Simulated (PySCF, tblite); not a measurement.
# C₆H₉BF₂Se: geometry, infrared bands and NMR shifts

Aim: predict the infrared bands and NMR shifts of C₆H₉BF₂Se (`C#C[C@H](CB(F)F)[Se]CC`).

Computed with tblite 0.8.0 and PySCF 2.14.0, with density-fitted response routines of our own, on a single molecule in the gas phase. Atoms are numbered from 0 throughout.

### Step 1. The molecule as given

19 atoms, charge 0, multiplicity 1; geometry from: force field or distance geometry start.

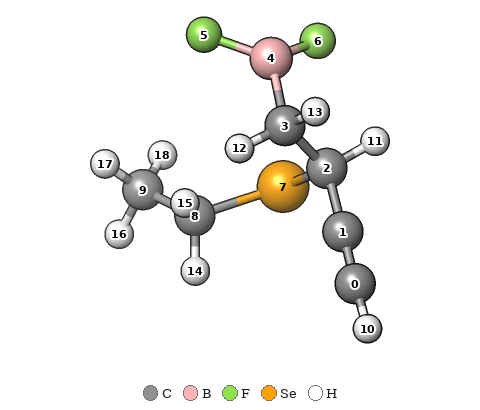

The starting geometry (carbon grey, boron pink, fluorine green, selenium orange, hydrogen white), atoms numbered.

### Step 2. Optimising the geometry with GFN2-xTB

Job settings and geometry (Å):

```
{"job": {"kind": "relax", "xc": "GFN2-xTB", "basis": "xTB"}, "charge": 0, "multiplicity": 1}
C     -2.324800    -0.247200    -2.377400
C     -1.960000    -0.339100    -1.225200
C     -1.496800    -0.440600     0.177500
C     -1.336400     0.939200     0.763200
B     -0.851100     0.717900     2.276000
F      0.286000     1.466400     2.739000
F     -1.178900    -0.532500     2.897800
Se     0.161000    -1.471200     0.251500
C      1.533400    -0.327600    -0.452500
C      2.834500    -0.430600     0.277100
H     -2.678500    -0.170700    -3.379600
H     -2.318100    -0.943400     0.758900
H     -0.673500     1.596800     0.214500
H     -2.333300     1.408900     0.816500
H      1.692000    -0.637100    -1.515000
H      1.128000     0.729500    -0.492400
H      3.598800    -0.796300    -0.468100
H      3.115100     0.588900     0.609100
H      2.793000    -1.102000     1.152000
```

On the command line:

```sh
OMP_NUM_THREADS=1 python probes_run.py task.json out
```

One launch serves the whole session: the jobs run in the order shown.

Log:

```text
step      E/eV     max force
  0    -851.19997    3.453
  1    -851.79288    2.225
  2    -851.64272    7.508
  3    -852.09306    1.108
  4    -852.13521    0.593
  5    -852.18733    0.458
  6    -852.19881    0.359
  7    -852.21488    0.249
  8    -852.22151    0.261
  9    -852.23012    0.220
 10    -852.23519    0.181
 11    -852.23838    0.126
 12    -852.24025    0.119
 13    -852.24239    0.168
 14    -852.24518    0.180
 15    -852.24810    0.125
 16    -852.25025    0.103
 17    -852.25179    0.103
 18    -852.25326    0.129
 19    -852.25465    0.102
 20    -852.25581    0.093
 21    -852.25681    0.079
 22    -852.25788    0.130
 23    -852.25912    0.126
 24    -852.26035    0.109
 25    -852.26133    0.084
 26    -852.26218    0.104
 27    -852.26313    0.137
 28    -852.26418    0.116
 29    -852.26519    0.070
 30    -852.26608    0.082
 31    -852.26697    0.096
 32    -852.26801    0.118
 33    -852.26924    0.093
 34    -852.27050    0.097
 35    -852.27172    0.120
 36    -852.27302    0.107
 37    -852.27443    0.118
 38    -852.27583    0.092
 39    -852.27715    0.126
 40    -852.27852    0.171
 41    -852.27986    0.181
 42    -852.28171    0.136
 43    -852.28354    0.081
 44    -852.28482    0.079
 45    -852.28530    0.081
 46    -852.28640    0.092
 47    -852.28757    0.078
 48    -852.28859    0.074
 49    -852.28946    0.082
 50    -852.29046    0.071
 51    -852.29182    0.083
 52    -852.29345    0.094
 53    -852.29497    0.089
 54    -852.29613    0.079
 55    -852.29697    0.064
 56    -852.29770    0.053
 57    -852.29838    0.055
 58    -852.29890    0.062
 59    -852.29931    0.050
 60    -852.29971    0.045
 61    -852.30017    0.049
 62    -852.30069    0.053
 63    -852.30122    0.062
 64    -852.30175    0.053
 65    -852.30224    0.051
 66    -852.30268    0.052
 67    -852.30316    0.066
 68    -852.30375    0.079
 69    -852.30443    0.065
 70    -852.30500    0.060
 71    -852.30534    0.048
 72    -852.30557    0.038
 73    -852.30578    0.036
 74    -852.30604    0.047
 75    -852.30629    0.051
 76    -852.30653    0.041
 77    -852.30678    0.046
 78    -852.30707    0.043
 79    -852.30741    0.056
 80    -852.30775    0.065
 81    -852.30801    0.036
 82    -852.30818    0.027
 83    -852.30827    0.027
 84    -852.30835    0.020
 85    -852.30843    0.031
 86    -852.30849    0.013
 87    -852.30852    0.015
 88    -852.30855    0.016
 89    -852.30860    0.022
 90    -852.30871    0.037
 91    -852.30891    0.045
 92    -852.30919    0.048
 93    -852.30953    0.044
 94    -852.31000    0.050
 95    -852.31079    0.075
 96    -852.31217    0.121
 97    -852.31439    0.160
 98    -852.31831    0.206
 99    -852.32337    0.266
100    -852.30998    0.512
101    -852.32968    0.326
102    -852.33140    0.114
103    -852.33656    0.145
104    -852.33110    0.469
105    -852.34305    0.118
106    -852.34654    0.137
107    -852.34397    0.556
108    -852.35619    0.145
109    -852.35889    0.112
110    -852.35773    0.375
111    -852.36382    0.247
112    -852.36551    0.111
113    -852.37040    0.188
114    -852.37433    0.163
115    -852.37768    0.231
116    -852.38309    0.223
117    -852.39212    0.228
118    -852.39742    0.172
119    -852.40405    0.139
120    -852.40865    0.201
121    -852.41325    0.153
122    -852.41688    0.163
123    -852.42010    0.129
124    -852.42223    0.123
125    -852.42534    0.108
126    -852.42739    0.078
127    -852.42878    0.063
128    -852.42965    0.102
129    -852.43043    0.064
130    -852.43124    0.056
131    -852.43186    0.057
132    -852.43250    0.067
133    -852.43310    0.088
134    -852.43365    0.062
135    -852.43406    0.037
136    -852.43433    0.032
137    -852.43452    0.053
138    -852.43470    0.038
139    -852.43490    0.032
140    -852.43514    0.040
141    -852.43543    0.052
142    -852.43580    0.078
143    -852.43628    0.056
144    -852.43693    0.057
145    -852.43772    0.105
146    -852.43861    0.115
147    -852.43952    0.125
148    -852.44025    0.065
149    -852.44075    0.056
150    -852.44111    0.064
151    -852.44141    0.064
152    -852.44161    0.038
153    -852.44175    0.031
154    -852.44185    0.023
155    -852.44193    0.021
156    -852.44196    0.015
157    -852.44198    0.012
158    -852.44199    0.009
```

Relaxation path: (not every step is listed) (the energy doesn't fall at every step)

```csv
step,energy from step 0 (eV),largest force (eV/Å)
0,0.0000,3.4529
1,-0.5929,2.2246
2,-0.4428,7.5077
3,-0.8931,1.1079
4,-0.9352,0.5928
5,-0.9874,0.4584
6,-0.9988,0.3592
7,-1.0149,0.2493
8,-1.0215,0.2614
22,-1.0579,0.1298
36,-1.0730,0.1072
50,-1.0905,0.0711
64,-1.1018,0.0534
78,-1.1071,0.0431
92,-1.1092,0.0481
106,-1.1466,0.1366
120,-1.2087,0.2007
134,-1.2337,0.0617
148,-1.2403,0.0652
153,-1.2418,0.0309
154,-1.2419,0.0226
155,-1.2420,0.0210
156,-1.2420,0.0151
157,-1.2420,0.0115
158,-1.2420,0.0086
```

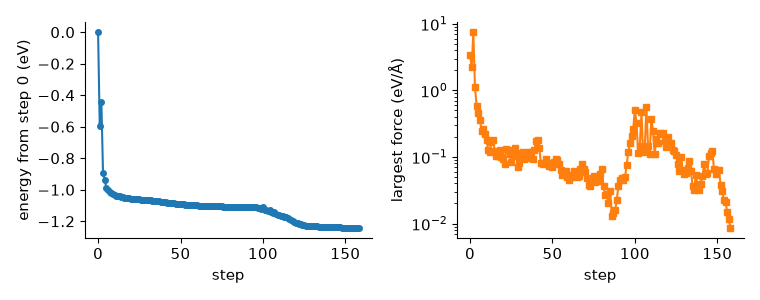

Energy and force, step by step.

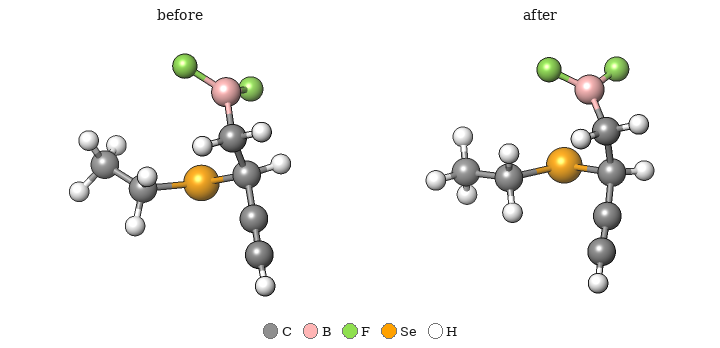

Before and after, at one scale.

Distances of close pairs at the start and the end, largest changes first:

```csv
bond,before (Å),after (Å),change (Å)
B4–F5,1.438,1.323,-0.115
B4–F6,1.434,1.321,-0.114
C2–Se7,1.953,2.025,+0.071
Se7–C8,1.920,1.980,+0.060
C1–C2,1.481,1.435,-0.046
C8–H15,1.133,1.090,-0.043
C9–H16,1.128,1.089,-0.040
C2–H11,1.125,1.095,-0.030
```

The final coordinates are the input of the step that follows.

### Step 3. Vibrational analysis with GFN2-xTB

Job settings and geometry (Å):

```
{"job": {"kind": "ir", "xc": "GFN2-xTB", "basis": "xTB"}, "charge": 0, "multiplicity": 1}
C     -1.738309    -0.173650    -2.455160
C     -1.685097    -0.337075    -1.268728
C     -1.563855    -0.482490     0.153277
C     -1.623626     0.846161     0.922788
B     -0.838722     0.603651     2.289957
F      0.271236     1.253723     2.598525
F     -1.321069    -0.149852     3.261654
Se     0.189516    -1.364501     0.649915
C      1.405752    -0.124693    -0.300595
C      2.851198    -0.502773    -0.042060
H     -1.823485    -0.046107    -3.492993
H     -2.307785    -1.189023     0.535321
H     -1.147975     1.632323     0.334116
H     -2.665307     1.138456     1.068866
H      1.151440    -0.196007    -1.359539
H      1.197989     0.882400     0.061571
H      3.041653    -1.530705    -0.346358
H      3.511053     0.155412    -0.604029
H      3.085590    -0.405999     1.016339
```

Log:

```text
mode    cm-1     km/mol
  1       8.8      0.25
  2      52.7      4.39
  3      71.9      1.60
  4      74.4      6.12
  5      87.1      0.57
  6     105.4      1.93
  7     126.4      0.11
  8     193.8      5.11
  9     222.1      0.02
 10     233.7     23.53
 11     271.2      7.91
 12     301.7      9.17
 13     354.4     14.95
 14     393.3     54.29
 15     465.8     34.64
 16     494.5    107.46
 17     529.8     18.39
 18     549.7     20.02
 19     659.7     13.49
 20     666.4     15.34
 21     760.8     52.19
 22     775.0      9.38
 23     838.9     42.38
 24     962.3      8.52
 25     992.2      0.03
 26    1006.4      5.33
 27    1056.1      2.27
 28    1064.3      6.43
 29    1081.2      1.55
 30    1142.4     11.67
 31    1191.9     30.97
 32    1213.4      6.73
 33    1223.8      9.23
 34    1237.9    254.40
 35    1263.5    335.23
 36    1289.2    136.76
 37    1402.7     11.38
 38    1435.8      3.39
 39    1475.9      4.98
 40    1483.8      6.31
 41    1487.9      3.20
 42    2265.5      1.91
 43    2916.5      8.79
 44    2962.9      9.20
 45    2975.2     10.85
 46    2979.4     27.11
 47    3001.0     15.26
 48    3023.7     28.95
 49    3025.5     24.14
 50    3032.3      9.19
 51    3395.1      8.62
```

Which atoms move in the most intense modes:

```csv
cm⁻¹,km/mol,atoms
393,54.3,"B4 25 %, F5 20 %, F6 20 %, C1 14 %"
466,34.6,"C1 34 %, C2 15 %, C3 12 %"
494,107.5,"B4 31 %, F5 15 %, C2 15 %, F6 12 %"
761,52.2,"C3 40 %, F6 20 %, F5 18 %"
839,42.4,"C3 31 %, H13 27 %, H12 24 %"
1238,254.4,"B4 44 %, H11 20 %"
1264,335.2,"B4 54 %, F6 15 %"
1289,136.8,"H12 33 %, B4 23 %, H11 13 %, C3 12 %"
```

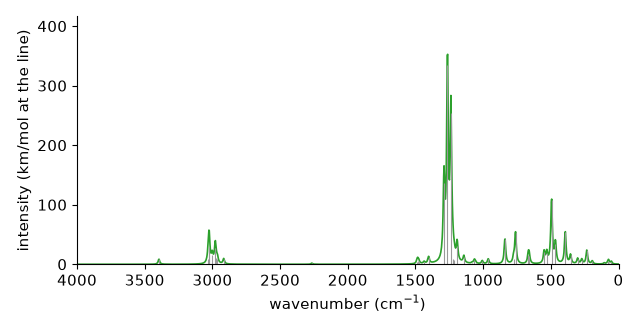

The infrared spectrum from these modes, unscaled. Lines are broadened to a width of 14 cm⁻¹ (Lorentzian).

### Step 4. Nuclear shieldings: PBE0/pcSseg-1

Same as in step 3 but for these lines:

```diff
@@ -1,2 +1,2 @@
-{"job": {"kind": "ir", "xc": "GFN2-xTB", "basis": "xTB"}, "charge": 0, "multiplicity": 1}
+{"job": {"kind": "nmr", "xc": "PBE0", "basis": "pcSseg-1"}, "charge": 0, "multiplicity": 1}
 C     -1.738309    -0.173650    -2.455160
```

Level: GIAO PBE0/pcSseg-1 NMR shielding, non-relativistic, gas phase.

Log:

```text
coarse grid: 76440 points
cycle   1  E = -2859.0013386201  dE =  1.289e-01  |g| = 9.730e-01  |ddm| = 4.244e+00
cycle   2  E = -2858.9483207301  dE =  5.302e-02  |g| = 1.041e+00  |ddm| = 1.325e+00
cycle   3  E = -2859.0995514591  dE = -1.512e-01  |g| = 2.042e-01  |ddm| = 8.517e-01
cycle   4  E = -2859.1049801990  dE = -5.429e-03  |g| = 1.019e-01  |ddm| = 2.263e-01
cycle   5  E = -2859.1073651518  dE = -2.385e-03  |g| = 3.055e-02  |ddm| = 8.980e-02
cycle   6  E = -2859.1075696974  dE = -2.045e-04  |g| = 4.876e-03  |ddm| = 2.477e-02
cycle   7  E = -2859.1075750992  dE = -5.402e-06  |g| = 1.317e-03  |ddm| = 5.100e-03
final grid: 163088 points
cycle   8  E = -2859.1076041991  dE =  2.014e-07  |g| = 1.661e-03  |ddm| = 3.940e-03
cycle   9  E = -2859.1076035454  dE =  6.537e-07  |g| = 2.354e-03  |ddm| = 3.912e-03
cycle  10  E = -2859.1076048832  dE = -1.338e-06  |g| = 2.538e-04  |ddm| = 2.250e-03
cycle  11  E = -2859.1076048970  dE = -1.374e-08  |g| = 7.976e-05  |ddm| = 2.335e-04
cycle  12  E = -2859.1076048984  dE = -1.425e-09  |g| = 1.654e-05  |ddm| = 7.247e-05
cycle  13  E = -2859.1076048985  dE = -6.639e-11  |g| = 1.857e-06  |ddm| = 1.439e-05
converged SCF energy = -2859.1076048985

GIAO shielding tensors (ppm)
atom      isotropic    diamagn.    paramagn.     s11        s22        s33       span
  0 C      104.614     259.333    -154.718     38.117     48.115    227.611    189.495
  1 C       98.001     259.512    -161.511    -10.704      4.155    300.551    311.255
  2 C      155.754     252.234     -96.479    142.825    159.352    165.085     22.260
  3 C      156.746     254.497     -97.750    123.313    162.148    184.777     61.464
  4 B       80.062     191.513    -111.451     68.033     82.297     89.855     21.822
  5 F      249.667     468.358    -218.691     91.419    303.488    354.093    262.674
  6 F      259.656     465.468    -205.812    109.952    297.491    371.524    261.572
  7 Se    1282.602    3002.171   -1719.569    706.316   1274.170   1867.320   1161.004
  8 C      157.222     250.467     -93.245    130.887    165.125    175.654     44.766
  9 C      173.764     245.263     -71.499    164.017    168.192    189.084     25.067
 10 H       29.539      34.836      -5.297     24.344     24.962     39.311     14.968
 11 H       28.289      30.307      -2.018     24.052     25.612     35.204     11.152
 12 H       29.539      32.250      -2.711     27.576     27.934     33.106      5.529
 13 H       29.593      28.416       1.177     24.873     27.076     36.829     11.956
 14 H       28.547      32.615      -4.068     22.124     28.897     34.619     12.494
 15 H       28.569      33.288      -4.719     22.634     29.514     33.560     10.925
 16 H       30.436      28.812       1.625     25.193     28.731     37.385     12.192
 17 H       30.016      27.607       2.410     24.879     26.726     38.444     13.565
 18 H       30.292      29.001       1.291     24.795     29.407     36.674     11.879
```

Run time: 1.7 min. Hardware: 1 thread of Arm Neoverse N1, shared host; peak memory 1.1 GiB.

The references, computed at this level on geometries of the same kind, shield at (ppm): 1H TMS 31.72, 13C TMS 186.9, 19F CFCl3 170.9, 11B BF3·OEt2 100.1, 77Se Me2Se 1758. Their shielding less the atom's gives the shift. The references are single molecules in the gas phase, so shifts against H2O, NH3, PH3, H3PO4 or CFCl3 are not on the usual liquid scales and can be off by tens of ppm. Atoms listed in one row are averaged.

```csv
atoms,environment,σ (ppm),δ (ppm)
C1,alkyne carbon,98.0,88.9
C0,terminal alkyne carbon,104.6,82.3
C2,propargylic sp3 CH bonded to Se,155.8,31.2
C3,sp3 CH2 bonded to B,156.7,30.2
C8,sp3 CH2 bonded to Se,157.2,29.7
C9,methyl carbon,173.8,13.2
H11,hydrogen on a propargylic sp3 CH bonded to Se,28.29,3.43
H14,hydrogen on an sp3 CH2 bonded to Se,28.55,3.17
H15,hydrogen on an sp3 CH2 bonded to Se,28.57,3.15
H12,hydrogen on an sp3 CH2 bonded to B,29.54,2.18
H10,hydrogen on a terminal alkyne carbon,29.54,2.18
H13,hydrogen on an sp3 CH2 bonded to B,29.59,2.12
"H16, H17, H18",hydrogen on a methyl carbon,30.25,1.47
B4,"boron bonded to C, 2 F",80.1,20.0
"F5, F6",fluorine bonded to B,254.7,-83.7
Se7,selenium bonded to 2 C,1283,476
```

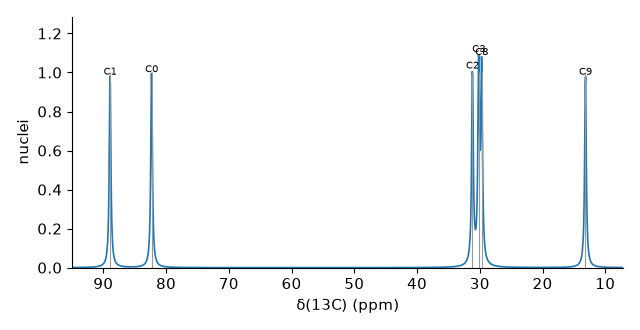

13C lines at the computed shifts, without couplings. Lines are broadened to a width of 0.30 ppm (Lorentzian).

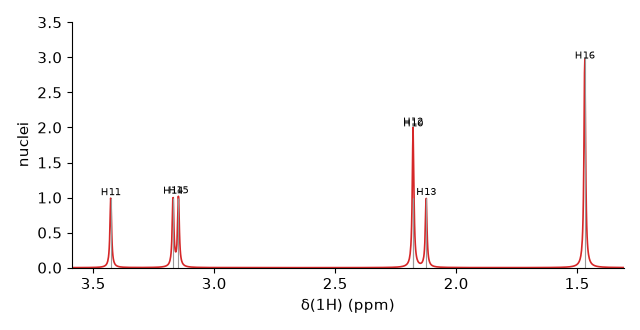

1H lines at the computed shifts, without couplings. Lines are broadened to a width of 0.01 ppm (Lorentzian).

The run also stored atomic charges by several schemes (e):

```csv
atoms,Mulliken,IAO,Hirshfeld,ESP fit
C0,-0.37,-0.24,-0.11,-0.32
C1,0.38,-0.03,-0.04,-0.15
C2,-0.39,-0.19,-0.02,0.05
C3,-0.38,-0.45,-0.15,-0.38
B4,0.81,0.68,0.26,0.63
"F5, F6",-0.30,-0.32,-0.15,-0.29
Se7,-0.11,0.17,0.10,-0.17
C8,-0.32,-0.35,-0.08,0.08
C9,-0.26,-0.42,-0.12,-0.38
```

Hirshfeld charges:

C0 -0.11; C1 -0.04; C2 -0.02; C3 -0.15; B4 0.26; F5 -0.15; F6 -0.15; Se7 0.10; C8 -0.08; C9 -0.12; H10 0.09; H11 0.06; H12 0.04; H13 0.05; H14 0.03; H15 0.04; H16 0.04; H17 0.05; H18 0.04

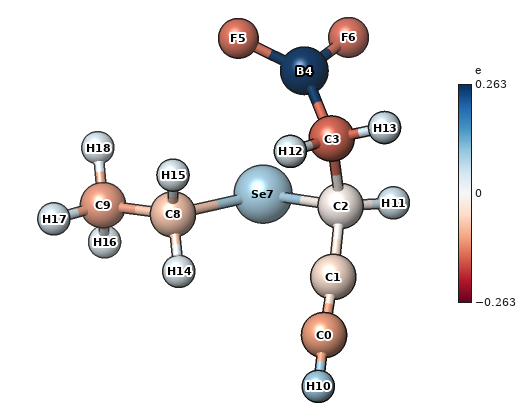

Hirshfeld charges, as colours on the atoms.

Mayer bond orders: C0–C1 2.48, C1–C2 0.98, C2–C3 0.97, C3–B4 0.95, B4–F5 1.08, B4–F6 1.10, C2–Se7 1.02, Se7–C8 0.99, C8–C9 1.05.

### Step 5. Outcome

```
                                                                 quantity                                         value
                                strongest single infrared mode (GFN2-xTB)                         1264 cm⁻¹, 335 km/mol
                                             zero-point energy (GFN2-xTB)                                 85.5 kcal/mol
                                   13C shifts against TMS (PBE0/pcSseg-1)        88.9, 82.3, 31.2, 30.2, 29.7, 13.2 ppm
   1H shifts against TMS (PBE0/pcSseg-1, means over atoms taken as alike)  3.43, 3.17, 3.15, 2.18, 2.18, 2.12, 1.47 ppm
                              11B shifts against BF3·OEt2 (PBE0/pcSseg-1)                                      20.0 ppm
19F shifts against CFCl3 (PBE0/pcSseg-1, means over atoms taken as alike)                                     -83.7 ppm
                                77Se shifts against Me2Se (PBE0/pcSseg-1)                                       476 ppm
```

In words: Relaxing lowered the energy by 1.242 eV in 158 steps; the close pair that moved most is B4–F5, from 1.438 to 1.323 Å. All 51 modes are real, so the xTB geometry is a minimum. The strongest single mode, at 1264 cm⁻¹, moves mainly B4. GFN2-xTB is a fitted tight-binding method: band positions and strengths are rough. Its intensities can rank the bands wrongly. At PBE0/pcSseg-1: The widest tensor belongs to Se7: span 1161 ppm, with a paramagnetic part of -1720 ppm. Spin-orbit coupling is left out, which matters for shieldings and couplings at and beside the heavy atoms.
